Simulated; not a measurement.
**ClH$_{3}$OSi···NH$_{3}$: density, localisation and related maps**

The calculation's input:

```
crystal:
  periodic: [false, false, false]
  atoms:
    - { symbol: Si, position_ang: [-0.4801, 0.5141, -0.5541] }
    - { symbol: "N", position_ang: [0.6131, -0.6602, 0.8342] }
    - { symbol: H, position_ang: [0.5431, 1.1157, -1.3909] }
    - { symbol: H, position_ang: [-1.7579, 0.8606, 0.0243] }
    - { symbol: O, position_ang: [-1.0934, -0.7272, -1.4225] }
    - { symbol: H, position_ang: [0.8801, 0.4541, 1.5145] }
    - { symbol: Cl, position_ang: [0.4004, 2.1025, 1.1541] }
    - { symbol: H, position_ang: [1.4542, -1.1149, 0.516] }
    - { symbol: H, position_ang: [0.0507, -1.2932, 1.3811] }
    - { symbol: H, position_ang: [-0.6101, -1.2515, -2.0567] }
basis:
  gaussian: { orbitals: def2-SVP }
hamiltonian:
  xc: pbe0
  dispersion: d4
relax:
  f_tol: 0.15
  max_steps: 25
  restrain:
    - { distance: [0, 6], at: 2.13, k: 30.0 }
    - { distance: [5, 1], at: 1.02, k: 30.0 }
    - { distance: [0, 1], at: 3.12, k: 30.0 }
    - { distance: [5, 6], at: 2.63, k: 30.0 }
output:
  orbitals: {}
```

Launched as:

```sh
dft run input.yaml --threads 2 --pin off --max-ram 3072MiB --backend cpu --events-out ev --progress --plain --runs-dir out
```

The fields are those of the run's last geometry, not of the input's.

Not at a stationary point (largest force 0.6 eV/Å).

Computed with RKS PBE0-D4/def2-SVP.

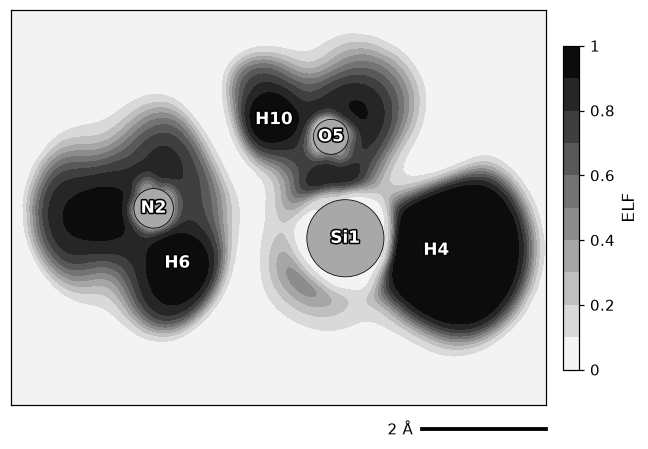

Figure 1. ELF on the plane of atoms H4, Si1 and O5. Grey discs cover the atomic cores.

Question: Read the bonding off the picture.

Answer: The plane passes through Si, N, H and O nuclei. Si1···H6 (2.74 Å): the ELF dips to about 0.05 between them. Si–O (1.65 Å): the ELF peaks at about 0.85 between the atoms, as expected for a shared but strongly polarised pair. O–H (0.96 Å): the ELF climbs to about 1 towards the hydrogen, as it does in any bond to H (an ordinary covalent bond to hydrogen). N–H (1.02 Å): the ELF climbs to about 1 towards the hydrogen (an ordinary covalent bond to hydrogen). Si–H (1.48 Å): the ELF climbs to about 1 towards the hydrogen. The ELF also peaks beside N2 and O5, away from the bonds: lone-pair regions.

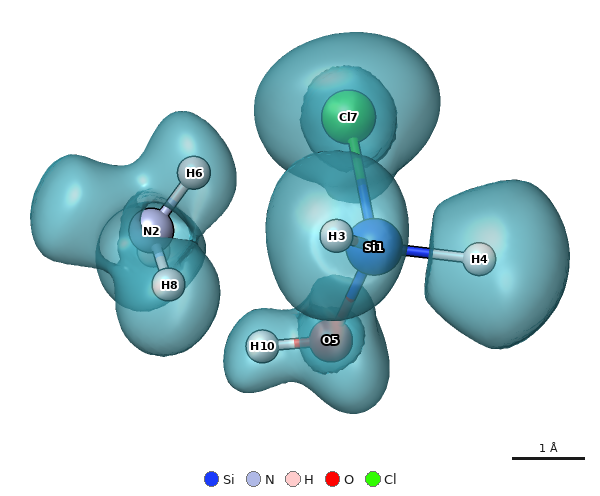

Figure 2. Isosurface of the electron localisation function at 0.75 (cyan), seen across its widest extent. Core shells and regions of very low density are left out.

Question: Where are the electrons localised?

Answer: At this value the surface marks out two regions around hydrogen nuclei, one region on Cl in which the atom's valence shell and bonds are merged, one joined region spread over several atoms (H, N), in which their bonds and any lone pairs are merged and one joined region spread over several atoms (H, O), in which their bonds and any lone pairs are merged.

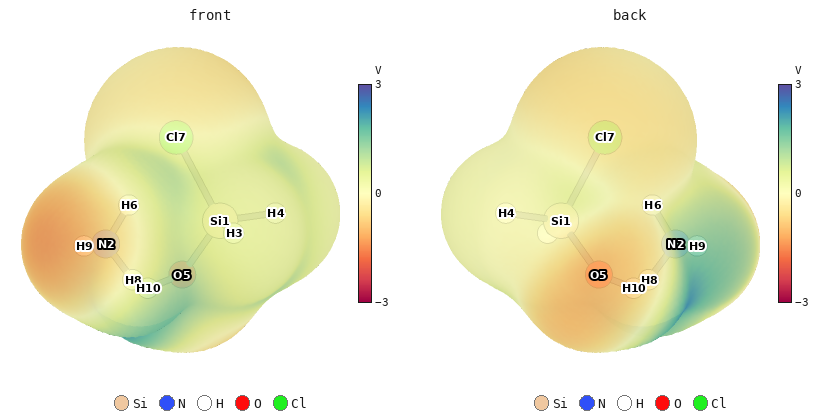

Figure 3. The molecular electrostatic potential painted on the density surface at 0.001 e/bohr³, seen from the front and from behind; the colour scale runs from red (negative) to blue (positive).

Question: Where is the surface potential most negative and most positive?

Answer: The most negative region (about −1.3 V) lies over N2, the most positive (about +2.2 V) over H10. N2 is a likely acceptor of a hydrogen bond.

Cost: the PBE0-D4/def2-SVP relaxation behind this (10 atoms in its input) needed 45 s of wall time on 2 threads of Intel Xeon Platinum 8488C (Sapphire Rapids), with a peak memory of 0.21 GiB. The host was shared with other jobs. The program was a development build.
